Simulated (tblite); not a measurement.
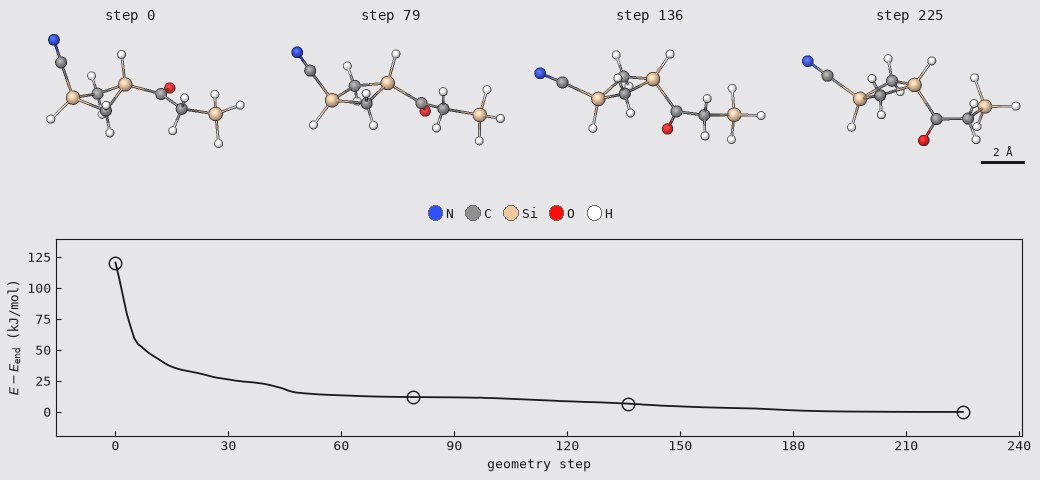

Frames of a relaxation of C₅H₁₁NOSi₃, marked on the history of the run. Style: ball-and-stick. Shown from a free direction.

All numbers below come from GFN2-xTB geometry optimisation, gas phase (tblite 0.8.0). 

Describe the path.

The largest move after the best rigid fit is that of the O atom, 3.18 Å. By element the largest moves are O 3.18 Å, N 2.05 Å, H 1.76 Å, C 1.46 Å, Si 0.86 Å. Among the contacts that change: O–Si 2.701 → 3.457 Å, C–Si 1.816 → 1.915 Å, C–Si 1.817 → 1.869 Å, C–Si 1.874 → 1.919 Å. Among the angles between lasting bonds that change: H–C–H 120.0° → 107.2°, H–C–H 117.8° → 107.2°, C–Si–H 110.1° → 119.8°. Among other motions, torsion angles change about C–Si by about 100°, C–C by about 90°, C–Si by about 55°. The energy falls by 120.5 kJ/mol in 225 geometry steps. The run took 3 s on 1 thread of Arm Neoverse V1, with other jobs on the host. From step 0 to 79: the O atom moves most (1.12 Å), energy −108.5 kJ/mol. From step 79 to 136: the N atom moves most (1.52 Å), energy −5.26 kJ/mol. From step 136 to 225: the O atom moves most (1.24 Å), energy −6.74 kJ/mol.
